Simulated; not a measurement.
# Bond angles in 61SiO₂–28B₂O₃–6K₂O–6CaO (mol %) glass

A 61SiO₂–28B₂O₃–6K₂O–6CaO (mol %) glass at 2.35 g/cm³. The cell comes from a melt at 3000 K, run with Guillot and Sator's pair potential (2007) with the boron terms of Wang and co-workers (2018) and cooled to 300 K at 50 K/ps; the structure is a snapshot at 300 K.

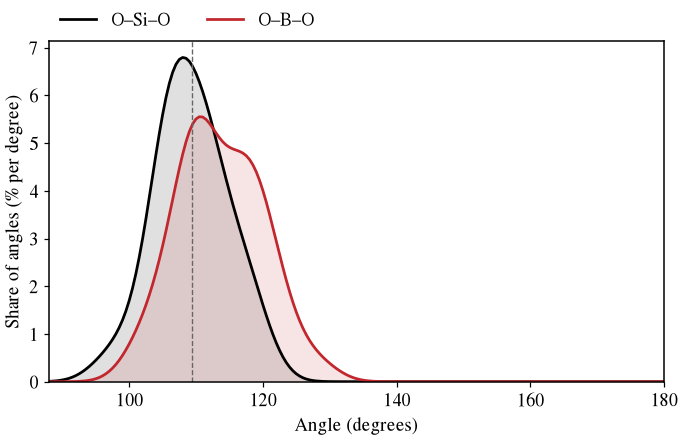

The O–Si–O angles average 109.3° with a standard deviation of 5.2°; every Si atom has four neighbours, and a regular tetrahedron has 109.5° (dashed). The O–B–O angles average 113.6° with a standard deviation of 6.1°; 6 of the 10 B atoms have three neighbours and 4 four, counted to 2.0 Å. The curves are smoothed by 3°.

Values given without a source come from calculations.

Measured cost: 3.8 s on 4 threads of Intel Xeon 6975P-C (Granite Rapids), shared host (SCF and DOS, PBE, K2CaSi11B10O39, 63 atoms, k-mesh 1×1×1, cutoff 420 eV).
